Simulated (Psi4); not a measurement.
# Energy and gradient calculation of TiHSCl₃ (part 1 of 2)

System: TiHSCl₃, SMILES [SH][Ti]([Cl])([Cl])[Cl].
Method: HF/aug-cc-pVDZ, RHF (Psi4 1.11).

The geometry comes from this level: PBE0-D4/def2-TZVP.

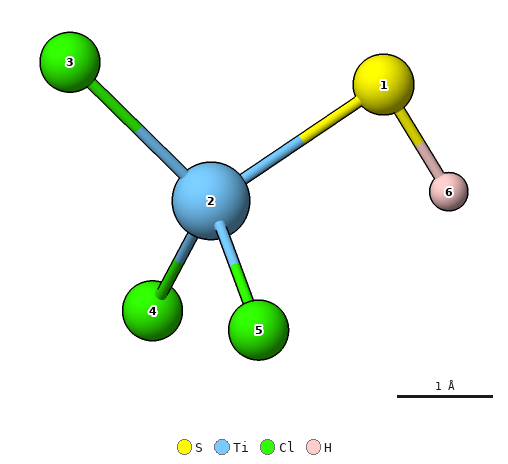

The structure as given in the input (ball-and-stick view, seen at a tilt; atoms are numbered from 1 in the order of the input). Sticks mark near contacts.

Input (cl3hsti.inp):
```
memory 1.6 GB

molecule {
  0 1
  S     -0.927500     0.679700     1.423300
  Ti     0.383700    -0.272900    -0.142500
  Cl     1.935300    -1.269400     0.985400
  Cl    -0.800200    -1.662300    -1.320800
  Cl     1.173700     1.271500    -1.450400
  H     -1.722900     1.189100     0.458700
  symmetry c1
}

set globals {
  basis aug-cc-pVDZ
  reference rhf
  scf_type df
  basis_guess true
}

gradient("hf")
print_variables()
```

Run as:
```bash
psi4 -i cl3hsti.inp -o cl3hsti.out -n 1
```

Output:
```
Psi4 1.11 release

gradient() will perform analytic gradient computation.

  //>>>>>>>>>>>>>>>>>>>>>>>>>>>>>>>>>>>//
  //      Guess SCF, pcseg-0 Basis     //
  //<<<<<<<<<<<<<<<<<<<<<<<<<<<<<<<<<<<//

   => Loading Basis Set <=

    Name: PCSEG-0
    Role: ORBITAL
    Keyword: BASIS

         ---------------------------------------------------------
                           SCF Castup computation
         ---------------------------------------------------------
                                   SCF
                              RHF Reference
                        1 Threads,   1525 MiB Core
         ---------------------------------------------------------

  ==> Geometry <==

    Molecular point group: c1
    Full point group: C1

    Geometry (in Angstrom), charge = 0, multiplicity = 1:

       Center              X                  Y                   Z               Mass
    ------------   -----------------  -----------------  -----------------  -----------------
         S           -1.292035500537     0.939127006212     1.548744057072    31.972071174400
         TI           0.019164499463    -0.013472993788    -0.017055942928    47.947941980000
         CL           1.570764499463    -1.009972993788     1.110844057072    34.968852682000
         CL          -1.164735500537    -1.402872993788    -1.195355942928    34.968852682000
         CL           0.809164499463     1.530927006212    -1.324955942928    34.968852682000
         H           -2.087435500537     1.448527006212     0.584144057072     1.007825032230

  Running in c1 symmetry.

  Rotational constants: A =      0.03937  B =      0.03798  C =      0.03718 [cm^-1]
  Rotational constants: A =   1180.26466  B =   1138.74768  C =   1114.54762 [MHz]
  Nuclear repulsion =  623.459892126457589

  Charge       = 0
  Multiplicity = 1
  Electrons    = 90
  Nalpha       = 45
  Nbeta        = 45

  ==> Algorithm <==

  SCF Algorithm Type is DF.
  DIIS enabled.
  MOM disabled.
  Fractional occupation disabled.
  Guess Type is SAD.
  Energy threshold   = 1.00e-08
  Density threshold  = 1.00e-08
  Integral threshold = 1.00e-12

  ==> Primary Basis <==

  Basis Set: PCSEG-0
    Blend: PCSEG-0
    Number of shells: 40
    Number of basis functions: 78
    Number of Cartesian functions: 80
    Spherical Harmonics?: true
    Max angular momentum: 2

   => Loading Basis Set <=

    Name: (PCSEG-0 AUX)
    Role: JKFIT
    Keyword: DF_BASIS_SCF

  ==> Integral Setup <==

  DFHelper Memory: AOs need 0.039 GiB; user supplied 1.118 GiB.
  SCF_SUBTYPE=INCORE selected. In-core MEM_DF algorithm will be used.
  Using in-core AOs.

  ==> MemDFJK: Density-Fitted J/K Matrices <==

    J tasked:                   Yes
    K tasked:                   Yes
    wK tasked:                   No
    Memory [MiB]:              1144
    Algorithm:                 Core
    Schwarz Cutoff:           1E-12
    Mask sparsity (%):      10.1249
    Fitting Condition:        1E-10

   => Auxiliary Basis Set <=

  Basis Set: (PCSEG-0 AUX)
    Blend: DEF2-UNIVERSAL-JKFIT
    Number of shells: 216
    Number of basis functions: 794
    Number of Cartesian functions: 1017
    Spherical Harmonics?: true
    Max angular momentum: 6

  Minimum eigenvalue in the overlap matrix is 2.0672955640E-02.
  Reciprocal condition number of the overlap matrix is 5.4503193962E-03.
    Using symmetric orthogonalization.

  ==> Pre-Iterations <==

  SCF Guess: Superposition of Atomic Densities via on-the-fly atomic UHF (no occupation information).

   -------------------------
    Irrep   Nso     Nmo
   -------------------------
     A         78      78
   -------------------------
    Total      78      78
   -------------------------

  ==> Iterations <==

                           Total Energy        Delta E     RMS |[F,P]|

   @DF-RHF iter SAD: -2620.18418156296821   -2.62018e+03   0.00000e+00
   @DF-RHF iter   1: -2620.86073100896238   -6.76549e-01   8.70336e-03 DIIS/ADIIS
   @DF-RHF iter   2: -2617.87056857404650    2.99016e+00   3.90563e-02 DIIS/ADIIS
   @DF-RHF iter   3: -2621.15852884086053   -3.28796e+00   5.29849e-03 DIIS/ADIIS
   @DF-RHF iter   4: -2621.25081967522419   -9.22908e-02   3.50818e-04 DIIS/ADIIS
   @DF-RHF iter   5: -2621.25182790646022   -1.00823e-03   1.54847e-04 DIIS/ADIIS
   @DF-RHF iter   6: -2621.25216482858423   -3.36922e-04   8.33993e-05 DIIS
   @DF-RHF iter   7: -2621.25233104024164   -1.66212e-04   3.51618e-05 DIIS
   @DF-RHF iter   8: -2621.25236333979274   -3.22996e-05   1.33035e-05 DIIS
   @DF-RHF iter   9: -2621.25236927369406   -5.93390e-06   5.49759e-06 DIIS
   @DF-RHF iter  10: -2621.25237019109409   -9.17400e-07   1.77963e-06 DIIS
   @DF-RHF iter  11: -2621.25237026240802   -7.13139e-08   5.94289e-07 DIIS
   @DF-RHF iter  12: -2621.25237026724290   -4.83487e-09   1.80434e-07 DIIS
   @DF-RHF iter  13: -2621.25237026779223   -5.49335e-10   7.08205e-08 DIIS
   @DF-RHF iter  14: -2621.25237026790001   -1.07775e-10   2.46819e-08 DIIS
   @DF-RHF iter  15: -2621.25237026791501   -1.50067e-11   1.02885e-08 DIIS
   @DF-RHF iter  16: -2621.25237026791592   -9.09495e-13   3.82495e-09 DIIS
  Energy and wave function converged.

  ==> Post-Iterations <==

    Orbital Energies [Eh]
    ---------------------

    Doubly Occupied:

       1A   -183.829938     2A   -104.799312     3A   -104.796157
       4A   -104.795969     5A    -91.939804     6A    -21.726402
       7A    -18.374223     8A    -18.373569     9A    -18.373002
      10A    -10.454265    11A    -10.450998    12A    -10.450814
      13A     -8.887936    14A     -8.074425    15A     -8.071612
      16A     -8.071546    17A     -8.071191    18A     -8.071006
      19A     -8.068439    20A     -8.068344    21A     -8.068255
      22A     -8.068162    23A     -6.702561    24A     -6.701092
      25A     -6.698683    26A     -3.121088    27A     -1.964672
      28A     -1.961537    29A     -1.958639    30A     -1.109243
      31A     -1.096248    32A     -1.094862    33A     -1.002201
      34A     -0.588419    35A     -0.556638    36A     -0.547584
      37A     -0.546438    38A     -0.531994    39A     -0.531902
      40A     -0.522382    41A     -0.508502    42A     -0.497469
      43A     -0.479173    44A     -0.478331    45A     -0.427925

    Virtual:

      46A     -0.021052    47A     -0.015859    48A     -0.009589
      49A     -0.003472    50A      0.000882    51A      0.067750
      52A      0.162642    53A      0.302976    54A      0.327245
      55A      0.348525    56A      0.361047    57A      0.673618
      58A      0.711679    59A      0.751504    60A      0.777462
      61A      0.783305    62A      0.785051    63A      0.932845
      64A      0.933406    65A      0.945224    66A      0.971526
      67A      1.074017    68A      1.147890    69A      1.223481
      70A      1.252015    71A      1.255915    72A      1.258330
      73A      1.281125    74A      1.285795    75A      1.305346
      76A      1.400869    77A      1.405811    78A      1.566122

    Final Occupation by Irrep:
              A
    DOCC [    45 ]
    NA   [    45 ]
    NB   [    45 ]

  @DF-RHF Final Energy: -2621.25237026791592

   => Energetics <=

    Nuclear Repulsion Energy =            623.4598921264575893
    One-Electron Energy =               -4850.3986258586846816
    Two-Electron Energy =                1605.6863634643109435
    Total Energy =                      -2621.2523702679159214

Computation Completed

  //>>>>>>>>>>>>>>>>>>>>>>>>>>>>>>>>>>>//
  //                 HF                //
  //<<<<<<<<<<<<<<<<<<<<<<<<<<<<<<<<<<<//

   => Loading Basis Set <=

    Name: AUG-CC-PVDZ
    Role: ORBITAL
    Keyword: BASIS

         ---------------------------------------------------------
                                   SCF
                              RHF Reference
                        1 Threads,   1525 MiB Core
         ---------------------------------------------------------

  ==> Geometry <==

    Molecular point group: c1
    Full point group: C1

    Geometry (in Angstrom), charge = 0, multiplicity = 1:

       Center              X                  Y                   Z               Mass
    ------------   -----------------  -----------------  -----------------  -----------------
         S           -1.292035500537     0.939127006212     1.548744057072    31.972071174400
         TI           0.019164499463    -0.013472993788    -0.017055942928    47.947941980000
         CL           1.570764499463    -1.009972993788     1.110844057072    34.968852682000
         CL          -1.164735500537    -1.402872993788    -1.195355942928    34.968852682000
         CL           0.809164499463     1.530927006212    -1.324955942928    34.968852682000
         H           -2.087435500537     1.448527006212     0.584144057072     1.007825032230

  Running in c1 symmetry.

  Rotational constants: A =      0.03937  B =      0.03798  C =      0.03718 [cm^-1]
  Rotational constants: A =   1180.26466  B =   1138.74768  C =   1114.54762 [MHz]
  Nuclear repulsion =  623.459892126457589

  Charge       = 0
  Multiplicity = 1
  Electrons    = 90
  Nalpha       = 45
  Nbeta        = 45

  ==> Algorithm <==

  SCF Algorithm Type is DF.
  DIIS enabled.
  MOM disabled.
  Fractional occupation disabled.
  Guess Type is SAD.
  Energy threshold   = 1.00e-08
  Density threshold  = 1.00e-08
  Integral threshold = 1.00e-12

  ==> Primary Basis <==

  Basis Set: AUG-CC-PVDZ
    Blend: AUG-CC-PVDZ
    Number of shells: 68
    Number of basis functions: 176
    Number of Cartesian functions: 194
    Spherical Harmonics?: true
    Max angular momentum: 3

   => Loading Basis Set <=

    Name: (AUG-CC-PVDZ AUX)
    Role: JKFIT
    Keyword: DF_BASIS_SCF

  Computing basis projection from PCSEG-0 to AUG-CC-PVDZ

  ==> Integral Setup <==

  DFHelper Memory: AOs need 0.201 GiB; user supplied 1.118 GiB.
  SCF_SUBTYPE=INCORE selected. In-core MEM_DF algorithm will be used.
  Using in-core AOs.

  ==> MemDFJK: Density-Fitted J/K Matrices <==

    J tasked:                   Yes
    K tasked:                   Yes
    wK tasked:                   No
    Memory [MiB]:              1144
    Algorithm:                 Core
    Schwarz Cutoff:           1E-12
    Mask sparsity (%):       0.0129
    Fitting Condition:        1E-10

   => Auxiliary Basis Set <=

  Basis Set: (AUG-CC-PVDZ AUX)
    Blend: AUG-CC-PVDZ-JKFIT + DEF2-UNIVERSAL-JKFIT
    Number of shells: 230
    Number of basis functions: 808
    Number of Cartesian functions: 1012
    Spherical Harmonics?: true
    Max angular momentum: 6

  Minimum eigenvalue in the overlap matrix is 5.2213216092E-05.
  Reciprocal condition number of the overlap matrix is 6.4344342483E-06.
    Using symmetric orthogonalization.

  ==> Pre-Iterations <==

  SCF Guess: Orbitals guess was supplied from a previous computation.
```

The Psi4 run behind this (6 atoms in its input) took 21 s on one thread of Intel Xeon 6975P-C (Granite Rapids). The host was shared with other jobs, which can slow a run.
